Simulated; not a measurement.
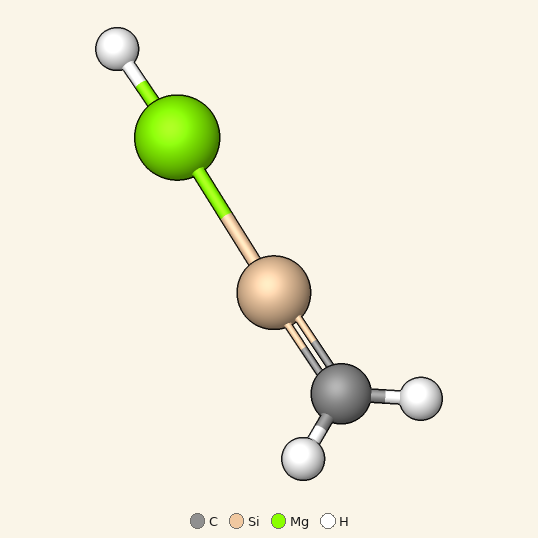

Charge +1, singlet. Geometry: atoms displaced at random (about 0.015 Å) from a stationary point of GFN2-xTB. Level of theory: RKS PBE0-D4/def2-TZVPP.

> What is the HOMO–LUMO gap?

3.27 eV.

> Give the HOMO energy (Kohn–Sham orbital) at this level.

−11.95 eV.

Time and hardware: the PBE0-D4/def2-TZVPP run behind this (6 atoms in its input) took 1.2 s on 4 threads (processor not recorded). The program was a development build.
